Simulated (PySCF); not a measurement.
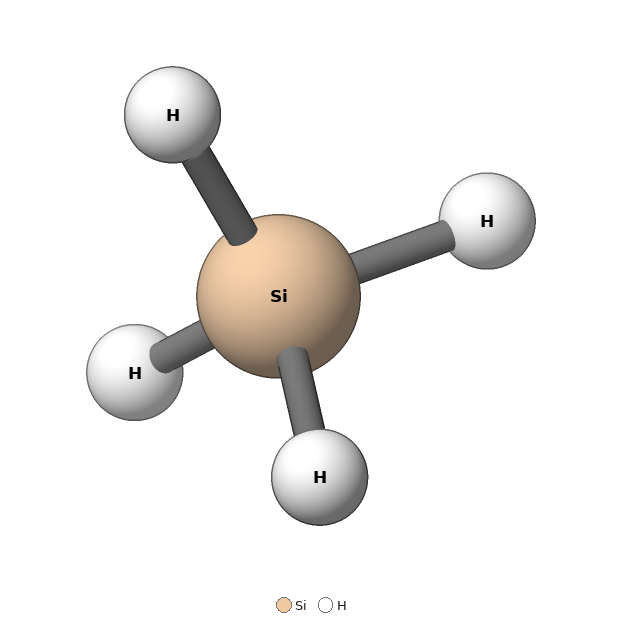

Computed geometry: PBE0-D4/def2-TZVP optimisation. No frequency run is at hand to confirm it as a minimum. Method: CCSD(T)/CBS estimate, frozen core: MP2 correlation extrapolated from def2-TZVPP and def2-QZVPP, CCSD(T) minus MP2 from the smaller set (PySCF 2.14.0).

What does the calculation give?

The species is SiH4.
- T1 diagnostic: 0.011
